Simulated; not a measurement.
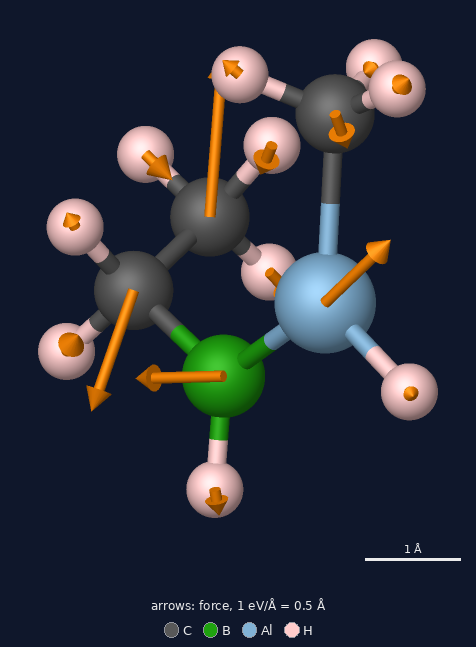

Starting geometry of C$_{3}$H$_{10}$AlB (coarse preliminary run) with the computed forces as orange arrows. Style: ball-and-stick. Shown from a free direction.

The start comes from a force field.

Method: RKS PBE-D4/def2-SVP. (force threshold 0.03 eV/Å; at most 200 steps)

**Is this structure relaxed? If not, where do the atoms go?**

It isn't relaxed: the largest force vector, on a C atom, is 3.40 eV/Å. The final displacements have little in common with the starting forces (cosine between the two patterns 0.00). The energy falls by 55.2 kJ/mol in 21 geometry steps. The largest force component goes from 2.9 to 0.012 eV/Å. An H atom moves most after the best rigid fit: 1.58 Å. By element the largest moves are H 1.58 Å, C 0.53 Å, Al 0.40 Å, B 0.36 Å. Among the contacts that change: Al–B 2.001 → 2.132 Å, C–C 1.478 → 1.554 Å, C–H 1.146 → 1.111 Å, C–H 1.077 → 1.109 Å. Among the angles between lasting bonds that change: C–C–B 110.8° → 103.4°, B–C–H 110.1° → 115.3°, C–B–Al 122.2° → 126.5°. Among other motions, groups turn about Al–B by about 85°, B–C by about 30°.

Timing: the run behind this (15 atoms in its input) took 34 s on 4 threads of Arm Neoverse V1. Command: `dft run in.yaml --threads 4 --pin off --events-out ev --progress --plain --max-ram 10444MiB`. The host was shared with other jobs. The program was a development build.
